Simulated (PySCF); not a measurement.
Geometry relaxation, with input and output: B2NH5

- system: B2NH5
- method: PBE0-D3(BJ)/ma-def2-SVP geometry optimisation, gas phase (PySCF 2.14.0)

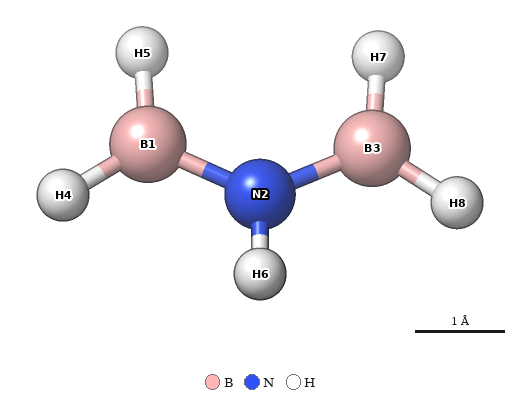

The structure as given in the input (ball-and-stick view, seen at a tilt; atoms are numbered from 1 in the order of the input). Bond lengths as drawn: B–H 1.17 Å, B–N 1.41 Å and H–N 1.01 Å.

### Key numbers

- outcome: converged
- total energy: −107.282658 hartree
- dipole moment: 1.26 D
- point group: C2v
- hardware: 1 CPU thread, shared host
- wall time: 4 s
- peak memory: 0.32 GiB

### Input file
```
{"job": {"xc": "PBE0", "basis": "ma-def2-SVP", "d3": "d3bj", "grid": 1, "kind": "geom"}, "charge": 0, "multiplicity": 1}
B      1.271351     0.107910     0.127219
N     -0.027972    -0.436962     0.134897
B     -1.245814     0.196912    -0.182178
H      2.181880    -0.572606     0.414875
H      1.414666     1.229413    -0.167475
H     -0.095460    -1.411207     0.400763
H     -1.236783     1.321592    -0.499544
H     -2.243754    -0.416227    -0.122208
```

The first line tells a small driver script what to run in PySCF; the rest is the geometry in Å.

Run as:
```bash
OMP_NUM_THREADS=1 python <driver script> task.json out
```

### What the program printed
```
step   0  E = -107.27974316  max force = 0.018892
step   1  E = -107.28263006  max force = 0.002262
step   2  E = -107.28265542  max force = 0.000146
step   3  E = -107.28265820  max force = 0.000110
optimisation converged
```

### Trajectory as extended XYZ (Å, eV, eV/Å), 4 frames, from step=0 to step=3
```
8
Properties=species:S:1:pos:R:3:forces:R:3 step=0 energy=-2919.23050
B     1.2713    0.1079    0.1272   -0.4101  -0.1226  -0.0157
N    -0.0280   -0.4370    0.1349   -0.0249  -0.3963   0.1062
B    -1.2458    0.1969   -0.1822    0.3828  -0.1560   0.0907
H     2.1819   -0.5726    0.4149    0.7134  -0.5496   0.2361
H     1.4147    1.2294   -0.1675    0.1085   0.9715  -0.2593
H    -0.0955   -1.4112    0.4008   -0.0144  -0.2222   0.0594
H    -1.2368    1.3216   -0.4995    0.0281   0.9670  -0.2669
H    -2.2437   -0.4162   -0.1222   -0.7833  -0.4918   0.0495
8
Properties=species:S:1:pos:R:3:forces:R:3 step=1 energy=-2919.30906
B     1.2711    0.1075    0.1242    0.1163   0.0169   0.0104
N    -0.0289   -0.4614    0.1393   -0.0060  -0.0386   0.0064
B    -1.2463    0.1952   -0.1779   -0.1118   0.0254  -0.0231
H     2.2197   -0.5833    0.4219   -0.0295   0.0247  -0.0101
H     1.4073    1.2673   -0.1839   -0.0364  -0.0277   0.0030
H    -0.0950   -1.4404    0.4052    0.0017   0.0077  -0.0016
H    -1.2257    1.3588   -0.5010    0.0322  -0.0307   0.0152
H    -2.2835   -0.4265   -0.1191    0.0335   0.0224  -0.0003
8
Properties=species:S:1:pos:R:3:forces:R:3 step=2 energy=-2919.30975
B     1.2713    0.1073    0.1232    0.0021   0.0000  -0.0002
N    -0.0289   -0.4651    0.1385    0.0001   0.0005  -0.0015
B    -1.2468    0.1951   -0.1766   -0.0020   0.0002  -0.0013
H     2.2213   -0.5791    0.4199    0.0010   0.0060  -0.0016
H     1.3963    1.2670   -0.1859   -0.0075  -0.0059   0.0015
H    -0.0945   -1.4441    0.4037    0.0001  -0.0005   0.0000
H    -1.2156    1.3583   -0.4962    0.0060  -0.0062   0.0039
H    -2.2845   -0.4221   -0.1177    0.0001   0.0060  -0.0008
8
Properties=species:S:1:pos:R:3:forces:R:3 step=3 energy=-2919.30983
B     1.2705    0.1070    0.1218   -0.0056  -0.0011  -0.0001
N    -0.0288   -0.4676    0.1378    0.0001   0.0003  -0.0007
B    -1.2461    0.1949   -0.1748    0.0057  -0.0017   0.0006
H     2.2229   -0.5761    0.4170    0.0027   0.0002  -0.0006
H     1.3905    1.2669   -0.1870    0.0001   0.0009   0.0005
H    -0.0940   -1.4470    0.4021    0.0001   0.0001  -0.0002
H    -1.2109    1.3582   -0.4921   -0.0006   0.0011   0.0005
H    -2.2855   -0.4190   -0.1159   -0.0025   0.0003   0.0001
```

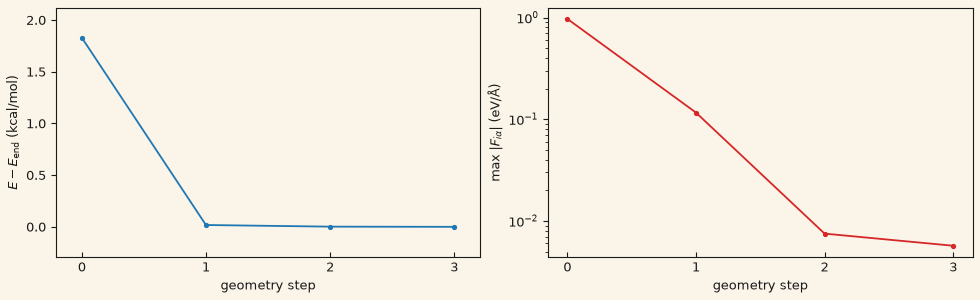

Progress of the relaxation, step by step (steps are counted from 0).

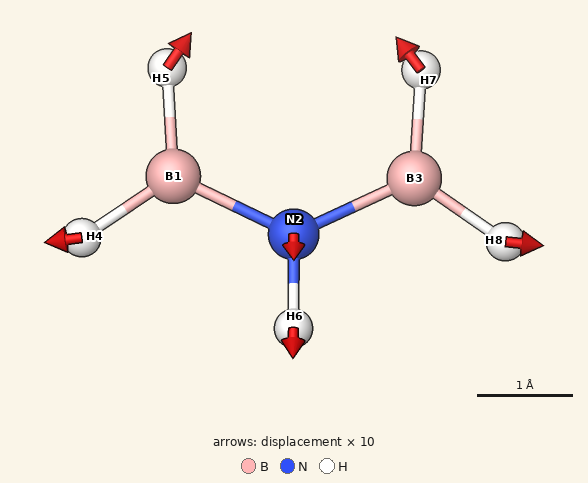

The starting structure with the displacements as red arrows, magnified 10 times (ball-and-stick view, seen at a tilt). The two geometries are laid on each other by the best rigid fit. The largest moves after the best rigid fit, 0.046 Å, are those of H5 and H7. Largest moves by element: H 0.046 Å, N 0.030 Å, B 0.002 Å. Distances before and after: B1–H4 1.173 → 1.209 Å, B1–N2 1.409 → 1.421 Å, N2–H6 1.012 → 1.016 Å. Among the angles that change: B1–N2–B3 128.5° → 126.3°. Over 3 geometry steps the energy falls by 1.83 kcal/mol. Largest force component: 0.97 eV/Å at the start, 0.0057 eV/Å at the end. (Atoms are counted from 1 in the order of the input.)

Hardware: one thread of Arm Neoverse V2. The machine was shared with other jobs.
